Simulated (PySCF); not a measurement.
**C2H10B3N: density, localisation and related maps**

The calculation's input:

```
{"job": {"kind": "uv", "xc": "wB97X-D", "basis": "def2-SVPD", "nstates": 8, "ntriplets": 3}, "charge": 0, "multiplicity": 1}
B      2.428048    -0.153174    -0.328863
N      1.818142     0.466862     0.772401
B      0.425407     0.613702     1.036307
B     -0.754741     0.046216     0.020838
C     -1.377577    -1.404537     0.164183
C     -1.365327     0.955449    -1.126767
H      1.752374    -0.622562    -1.160713
H      3.599282    -0.190170    -0.398575
H      2.446471     0.860402     1.461971
H      0.164525     1.184818     2.039863
H     -1.317582    -1.823237     1.166428
H     -2.411630    -1.470294    -0.170100
H     -0.800232    -2.067871    -0.481662
H     -1.881082     0.394068    -1.903326
H     -0.629359     1.599204    -1.604539
H     -2.104318     1.620069    -0.676946
```

Run with:

```sh
OMP_NUM_THREADS=1 python probes_run.py task.json out
```

Geometry: GFN2-xTB.

The calculation used wB97X-D/def2-SVPD, SCF density, gas phase in PySCF.

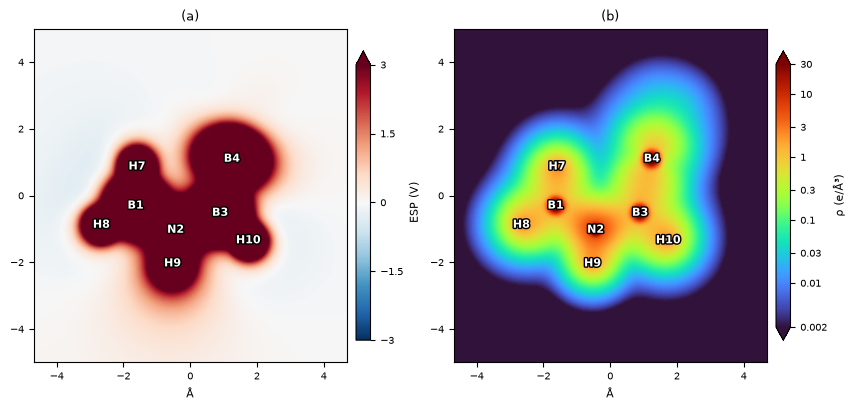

Figure 1. (a) electrostatic potential; (b) electron density on the plane of atoms N2, B3 and H10.

What does the map show?

Answer.
- Atoms in the plane: B, N and H.
- B–N (1.40 Å): ρ at the midpoint is about 2 e/Å³.
- B–B (1.66 Å): ρ is about 1.2 e/Å³ halfway.
- N–H (1.01 Å): the density is about 2.8 e/Å³ at the midpoint.
- B–H (1.17 Å): ρ at the midpoint is about 1.3 e/Å³.
- In this plane, outside the dense part of the molecule, the potential is most negative (−0.3 V) near H8.

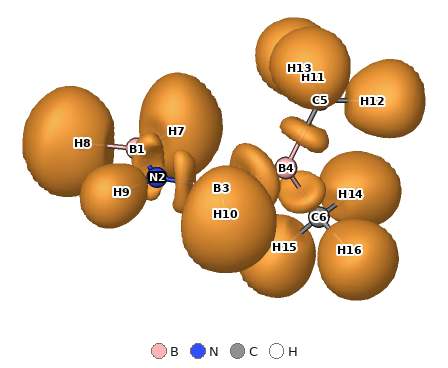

Figure 2. Isosurface of the ELF at 0.85 (orange), seen at a tilt. Only the valence region is drawn (cores and ρ < 0.01 e/Å³ removed).

Where are the electrons localised?

Answer. The surface consists of one region between bonded B–B atoms (shared pairs), two regions between bonded B–C atoms (shared pairs), two regions between bonded B–N atoms (shared pairs) and ten regions around hydrogen nuclei. Profiles from the grid: B–N (1.40 Å): the ELF peaks at about 0.95 between the atoms (a polar covalent bond). C–B (1.59 Å): the ELF peaks at about 1 between the atoms, as expected for a covalent bond.

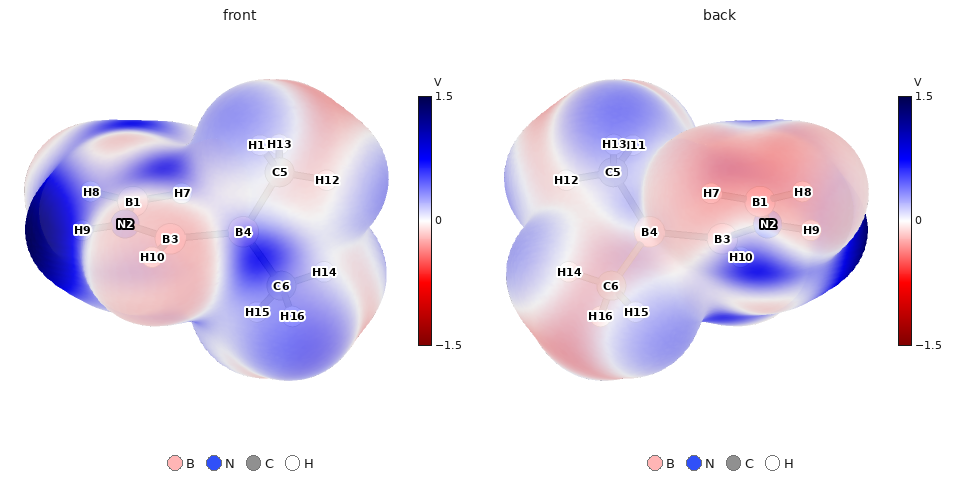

Figure 3. The molecular electrostatic potential painted on the density surface at 0.001 e/bohr³, seen from the front and from behind; the colour scale runs from red (negative) to blue (positive).

Describe the electrostatic potential map.

Answer. The most negative region (about −0.3 V) lies over H7 and H8, the most positive (about +1.4 V) over H9.

What dipole moment does the calculation give?

Answer. Its dipole moment is 0.78 D.

The TDDFT wB97X-D/def2-SVPD run behind this (16 atoms in its input) needed 29 s (wall time) on one thread of Intel Xeon 6975P-C, with a peak memory of 0.82 GiB. The host was shared with other jobs, which can slow a run.
